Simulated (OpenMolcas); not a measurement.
# C3H10Si (trimethylsilane): a chain of runs

Wanted: the energy (singlet C3H10Si, HF/ANO-R1), then the excited states (singlet C3H10Si, CASSCF(10,10)/ANO-R1), then the excited states (singlet C3H10Si, MC-PDFT[tOPBE](10,10)/ANO-R1), then the vertical excitations (singlet C3H10Si, CASPT2[IPEA 0](10,10)/ANO-R1), then energy and forces (singlet C3H10Si, CASSCF(10,10)/ANO-R1), then a single-point energy (triplet C3H10Si, PC-NEVPT2(10,10)/ANO-R1), then the vertical excitations (singlet C3H10Si, RASPT2(10,12)/ANO-R1) of C3H10Si. 

The calculation is run with OpenMolcas 26.06.

1 further run of the same task is left out (set aside as unsound or not needed).

### 1 The molecule

C3H10Si: 14 atoms, total charge 0, spin state singlet. As SMILES, `C[SiH](C)C`. Geometry: relaxed at PBE0-D4/def2-TZVP.

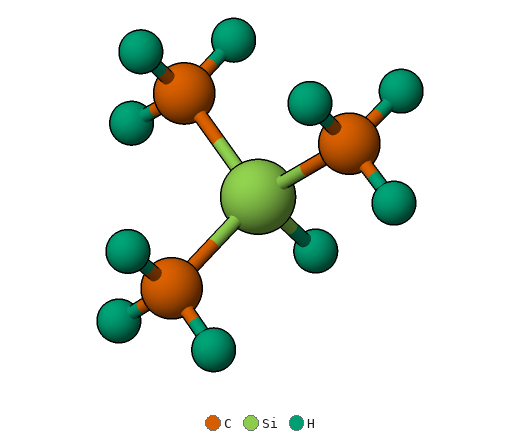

Viewed from a chosen angle; carbon orange, silicon green, hydrogen teal.

### 2 A single-point energy at HF/ANO-R1 (sfX2C, RICD fitting) (run 1)

step1.input

```
&GATEWAY
XBAS
C.ANO-R1
Si.ANO-R1
H.ANO-R1
End of Basis
ZMAT
C1
Si2 1 1.873599
C3 2 1.873551 1 110.33611
C4 2 1.873518 3 110.34071 1 122.18788
H5 1 1.092867 2 111.15067 4 58.89097
H6 1 1.092912 5 107.82447 2 -122.0578
H7 1 1.093627 5 107.83938 6 -116.20878
H8 2 1.494378 4 108.59178 1 118.90162
H9 3 1.093587 2 110.88281 8 179.99727
H10 3 1.092916 9 107.84062 2 121.89132
H11 3 1.092849 10 107.82801 9 -116.21731
H12 4 1.092841 2 111.15351 8 60.07465
H13 4 1.093655 12 107.84533 2 -121.73572
H14 4 1.092895 12 107.8272 13 -116.20474
End of ZMAT
RICD
FINITE
RX2C
&SEWARD
&SCF
PRORBITALS=1 1
```

Command:

```bash
$ export MOLCAS_MEM=1860
$ pymolcas step1.input > step1.log
```

The log of the run:

```text
--- Start Module: gateway ---
[...]
--- Stop Module: gateway /rc=_RC_ALL_IS_WELL_ ---
--- Start Module: seward ---
[...]
      Basis functions          110
--- Stop Module: seward /rc=_RC_ALL_IS_WELL_ ---
[...]
--- Start Module: scf ---
[...]
       Convergence after  10 Iterations
[...]
::    Total SCF energy                               -409.0820603263
[...]
      Total spin, S                                     0.0000000000
[...]
      Total electronic charge=   42.000000
      Total            charge=   -0.000000
[...]
      Dipole Moment (debye):
      Origin of the operator (angstrom)=    0.1643   -0.2976    1.7592
                   X=  2.4786E-01               Y= -4.4919E-01               Z= -1.7204E-01           Total=  5.4111E-01
      Quadrupole Moment (debye*angstrom):
[...]
--- Stop Module: scf /rc=_RC_ALL_IS_WELL_ ---
[...]
```

Run time: 5.4 s. Hardware: 1 thread of Intel Xeon 6975P-C (Granite Rapids), shared host; peak memory 0.083 GiB.

### 3 The vertical excitations at CASSCF(10,10)/ANO-R1 (sfX2C, RICD fitting, 3 states averaged) (run 2)

step2.input

```
* C3H10Si CASSCF
&gateway
xbas
C.ANO-R1
Si.ANO-R1
H.ANO-R1
End of Basis
zmat
C1
Si2 1 1.873599
C3 2 1.873551 1 110.33611
C4 2 1.873518 3 110.34071 1 122.18788
H5 1 1.092867 2 111.15067 4 58.89097
H6 1 1.092912 5 107.82447 2 -122.0578
H7 1 1.093627 5 107.83938 6 -116.20878
H8 2 1.494378 4 108.59178 1 118.90162
H9 3 1.093587 2 110.88281 8 179.99727
H10 3 1.092916 9 107.84062 2 121.89132
H11 3 1.092849 10 107.82801 9 -116.21731
H12 4 1.092841 2 111.15351 8 60.07465
H13 4 1.093655 12 107.84533 2 -121.73572
H14 4 1.092895 12 107.8272 13 -116.20474
End of ZMAT
ricd
finite
rx2c
&seward
&rasscf
fileorb = $CurrDir/step1.ScfOrb
spin = 1
nactel = 10 0 0
inactive = 16
ras2 = 10
ciroot = 3 3 1
orblisting = Nothing
```

Command:

```bash
$ export MOLCAS_MEM=1860
$ pymolcas step2.input > step2.log
```

The log of the run:

```text
--- Start Module: gateway ---
[...]
--- Stop Module: gateway /rc=_RC_ALL_IS_WELL_ ---
--- Start Module: seward ---
[...]
      Basis functions          110
--- Stop Module: seward /rc=_RC_ALL_IS_WELL_ ---
[...]
--- Start Module: rasscf ---
[...]
      Number of active orbitals                 10
[...]
      Spin quantum number                      0.0
[...]
      Active orbitals                           10
[...]
      Number of CSFs                         19404
[...]
      Number of root(s) required                 3
[...]
      Convergence after 50 iterations
[...]
      printout of CI-coefficients larger than  0.05 for root  1
      energy=    -409.120733
      conf/sym  1111111111     Coeff  Weight
             1  2222200000  -0.98502 0.97026
[...]
      Natural orbitals and occupation numbers for root  1
      sym 1:   1.983133   1.981278   1.982539   1.999432   1.999742   0.000210   0.017038   0.000370   0.017363   0.018896
      Natural orbitals and occupation numbers for root  2
      sym 1:   1.981486   1.981820   1.985835   1.126826   1.869382   0.875231   0.017643   0.126589   0.015981   0.019209
      Natural orbitals and occupation numbers for root  3
      sym 1:   1.980687   1.981102   1.984993   1.707298   1.295104   0.704188   0.017666   0.292436   0.016218   0.020307
      ************************************************************************************************************************
      *                                                    Final results                                                     *
[...]
::    RASSCF root number  1 Total energy:   -409.12073275
::    RASSCF root number  2 Total energy:   -408.79916079
::    RASSCF root number  3 Total energy:   -408.78580158
[...]
      Total electronic charge=   42.000000
      Total            charge=   -0.000000
[...]
      Dipole Moment (debye):
      Origin of the operator (angstrom)=    0.1643   -0.2976    1.7592
                   X= -1.6689E+00               Y=  1.3647E+00               Z= -1.6308E+00           Total=  2.7031E+00
      Quadrupole Moment (debye*angstrom):
[...]
--- Stop Module: rasscf /rc=_RC_ALL_IS_WELL_ ---
[...]
```

Wall time 40 s (1 thread of Intel Xeon 6975P-C (Granite Rapids), shared host); peak memory 0.083 GiB.

The roots found:

| excited state | energy (eV) |
| --- | --- |
| 1 | 8.750 |
| 2 | 9.114 |

### 4 The excited states at MC-PDFT[tOPBE](10,10)/ANO-R1 (sfX2C, RICD fitting, 3 states averaged) (run 3)

step3.input

```
&GATEWAY
  XBAS
  C.ANO-R1
  Si.ANO-R1
  H.ANO-R1
  End of Basis
  ZMAT
  C1
  Si2 1 1.873599
  C3 2 1.873551 1 110.33611
  C4 2 1.873518 3 110.34071 1 122.18788
  H5 1 1.092867 2 111.15067 4 58.89097
  H6 1 1.092912 5 107.82447 2 -122.0578
  H7 1 1.093627 5 107.83938 6 -116.20878
  H8 2 1.494378 4 108.59178 1 118.90162
  H9 3 1.093587 2 110.88281 8 179.99727
  H10 3 1.092916 9 107.84062 2 121.89132
  H11 3 1.092849 10 107.82801 9 -116.21731
  H12 4 1.092841 2 111.15351 8 60.07465
  H13 4 1.093655 12 107.84533 2 -121.73572
  H14 4 1.092895 12 107.8272 13 -116.20474
  End of ZMAT
  RICD
  FINITE
  RX2C

&SEWARD

&RASSCF
  FILEORB = $CurrDir/step2.RasOrb
  SPIN = 1
  NACTEL = 10 0 0
  INACTIVE = 16
  RAS2 = 10
  CIROOT = 3 3 1
  ORBLISTING = Nothing

&MCPDFT
  KSDFT = T:OPBE
```

Command:

```bash
$ export MOLCAS_MEM=1860
$ pymolcas step3.input > step3.log
```

The log of the run:

```text
--- Start Module: gateway ---
[...]
--- Stop Module: gateway /rc=_RC_ALL_IS_WELL_ ---
[...]
      Basis functions          110
[...]
--- Start Module: rasscf ---
[...]
      Number of active orbitals                 10
[...]
      Spin quantum number                      0.0
[...]
      Active orbitals                           10
[...]
      Number of CSFs                         19404
[...]
      Number of root(s) required                 3
[...]
      Convergence after 10 iterations
[...]
      printout of CI-coefficients larger than  0.05 for root  1
      energy=    -409.120733
      conf/sym  1111111111     Coeff  Weight
             1  2222200000   0.98502 0.97026
[...]
      Natural orbitals and occupation numbers for root  1
      sym 1:   1.983134   1.981280   1.982539   1.999431   1.999742   0.000210   0.017036   0.000370   0.017361   0.018896
      Natural orbitals and occupation numbers for root  2
      sym 1:   1.981486   1.981820   1.985837   1.126753   1.869452   0.875304   0.017643   0.126515   0.015981   0.019209
      Natural orbitals and occupation numbers for root  3
      sym 1:   1.980689   1.981101   1.984995   1.707562   1.294838   0.704454   0.017666   0.292169   0.016218   0.020308
      ************************************************************************************************************************
      *                                                    Final results                                                     *
[...]
::    RASSCF root number  1 Total energy:   -409.12073281
::    RASSCF root number  2 Total energy:   -408.79915788
::    RASSCF root number  3 Total energy:   -408.78580444
[...]
      Total electronic charge=   42.000000
      Total            charge=   -0.000000
[...]
      Dipole Moment (debye):
      Origin of the operator (angstrom)=    0.1643   -0.2976    1.7592
                   X= -1.6688E+00               Y=  1.3653E+00               Z= -1.6304E+00           Total=  2.7032E+00
      Quadrupole Moment (debye*angstrom):
[...]
--- Stop Module: rasscf /rc=_RC_ALL_IS_WELL_ ---
[...]
--- Start Module: mcpdft ---
[...]
 ###    WARNING: Deprecation warning: KSDF should be replaced                ###
 ###    with FUNC keyword                                                    ###
 ###############################################################################
[...]
::    MCPDFT root number  1 Total energy:   -410.44706663
::    MCPDFT root number  2 Total energy:   -410.12819292
::    MCPDFT root number  3 Total energy:   -410.12426078
--- Stop Module: mcpdft /rc=_RC_ALL_IS_WELL_ ---
[...]
```

Run time: 21 s. Hardware: 1 thread of Intel Xeon 6975P-C (Granite Rapids), shared host; peak memory 0.083 GiB.

The roots found:

```csv
excited state,energy (eV)
1,8.677
2,8.784
```

### 5 The vertical excitations at CASPT2[IPEA 0](10,10)/ANO-R1 (sfX2C, RICD fitting, ipea shift 0 Eh, pt2 variant XMS, 3 states averaged) (run 4)

step4.input

```
&GATEWAY
  XBAS
  C.ANO-R1
  Si.ANO-R1
  H.ANO-R1
  End of Basis
  ZMAT
  C1
  Si2 1 1.873599
  C3 2 1.873551 1 110.33611
  C4 2 1.873518 3 110.34071 1 122.18788
  H5 1 1.092867 2 111.15067 4 58.89097
  H6 1 1.092912 5 107.82447 2 -122.0578
  H7 1 1.093627 5 107.83938 6 -116.20878
  H8 2 1.494378 4 108.59178 1 118.90162
  H9 3 1.093587 2 110.88281 8 179.99727
  H10 3 1.092916 9 107.84062 2 121.89132
  H11 3 1.092849 10 107.82801 9 -116.21731
  H12 4 1.092841 2 111.15351 8 60.07465
  H13 4 1.093655 12 107.84533 2 -121.73572
  H14 4 1.092895 12 107.8272 13 -116.20474
  End of ZMAT
  RICD
  Finite
  RX2C

&SEWARD

&RASSCF
  FileOrb=$CurrDir/step2.RasOrb
  Spin=1
  Nactel=10 0 0
  Inactive=16
  Ras2=10
  CIRoot=3 3 1
  OrbListing=Nothing

&CASPT2
  XMultistate=all
  IPEA=0
  Imaginary=0.2

&RASSI
  NrOfJobIphs=1 all
  IphNames
  JOBMIX
  EJob
```

Command:

```bash
$ export MOLCAS_MEM=1860
$ pymolcas step4.input > step4.log
```

The log of the run:

```text
--- Start Module: gateway ---
[...]
--- Stop Module: gateway /rc=_RC_ALL_IS_WELL_ ---
[...]
      Basis functions          110
[...]
      Number of active orbitals                 10
[...]
      Spin quantum number                      0.0
[...]
      Active orbitals                           10
[...]
      Number of CSFs                         19404
[...]
      Number of root(s) required                 3
[...]
      Convergence after 10 iterations
[...]
      printout of CI-coefficients larger than  0.05 for root  1
      energy=    -409.120733
      conf/sym  1111111111     Coeff  Weight
             1  2222200000   0.98502 0.97026
[...]
      Natural orbitals and occupation numbers for root  1
      sym 1:   1.983134   1.981280   1.982539   1.999431   1.999742   0.000210   0.017036   0.000370   0.017361   0.018896
      Natural orbitals and occupation numbers for root  2
      sym 1:   1.981486   1.981820   1.985837   1.126753   1.869452   0.875304   0.017643   0.126515   0.015981   0.019209
      Natural orbitals and occupation numbers for root  3
      sym 1:   1.980689   1.981101   1.984995   1.707562   1.294838   0.704454   0.017666   0.292169   0.016218   0.020308
      ************************************************************************************************************************
      *                                                    Final results                                                     *
[...]
::    RASSCF root number  1 Total energy:   -409.12073281
::    RASSCF root number  2 Total energy:   -408.79915788
[...]
      Total electronic charge=   42.000000
      Total            charge=   -0.000000
[...]
      Dipole Moment (debye):
      Origin of the operator (angstrom)=    0.1643   -0.2976    1.7592
                   X= -1.6688E+00               Y=  1.3653E+00               Z= -1.6304E+00           Total=  2.7032E+00
      Quadrupole Moment (debye*angstrom):
[...]
--- Start Module: caspt2 ---
[...]
::    XMS-CASPT2 Root  3     Total energy:   -409.37321351
[...]
--- Stop Module: caspt2 /rc=_RC_ALL_IS_WELL_ ---
[...]
--- Start Module: rassi ---
[...]
::    RASSI State    1     Total energy:    -409.69683068491520
::    RASSI State    2     Total energy:    -409.38107003376967
::    RASSI State    3     Total energy:    -409.37321351146113
[...]
  SPIN-FREE ENERGIES:
  (Shifted by EMIN (a.u.) =       -409.6968306849)
 SF State       Relative EMIN(au)   Rel lowest level(eV)    D:o, cm**(-1)
     1             0.0000000000        0.0000000000              0.0000
     2             0.3157606511        8.5922850396          69301.4525
     3             0.3236171735        8.8060719027          71025.7598
[...]
```

It took 62 s on 1 thread of Intel Xeon 6975P-C (Granite Rapids), shared host; peak memory 0.091 GiB.

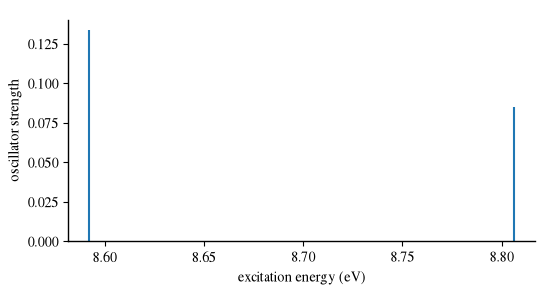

Vertical excitations as sticks.

The roots found:

```
excited state  energy (eV)  strength
            1        8.592    0.1336
            2        8.806    0.0849
```

(Continued in part 2 of 2.)
